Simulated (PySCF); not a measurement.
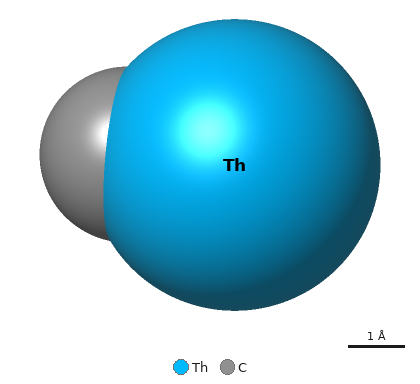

A diatomic species, drawn at its PBE0/ANO-RCC-VDZP (UKS) bond length. Charge 0, triplet. Singly occupied orbitals: σ↑↑. Program: PySCF 2.14.0; spin-free X2C-1e, Gaussian nucleus.

Give the equilibrium distance, the harmonic wavenumber and the dissociation energy to ground-configuration atoms with M06-L/ANO-RCC-VDZP (UKS); PBE/ANO-RCC-VDZP (UKS); PBE0/ANO-RCC-VDZP (UKS); r2SCAN/ANO-RCC-VDZP (UKS); r2SCAN0/ANO-RCC-VDZP (UKS); wB97X/ANO-RCC-VDZP (UKS).

The species is CTh.

```csv
level,r_e (Å),ω_e (cm⁻¹),D_e (eV)
M06-L/ANO-RCC-VDZP (UKS),1.973,848,5.11
PBE/ANO-RCC-VDZP (UKS),1.994,829,5.61
PBE0/ANO-RCC-VDZP (UKS),1.973,871,5.19
r2SCAN/ANO-RCC-VDZP (UKS),1.985,849,5.15
r2SCAN0/ANO-RCC-VDZP (UKS),1.970,883,4.84
wB97X/ANO-RCC-VDZP (UKS),1.958,904,4.57
```
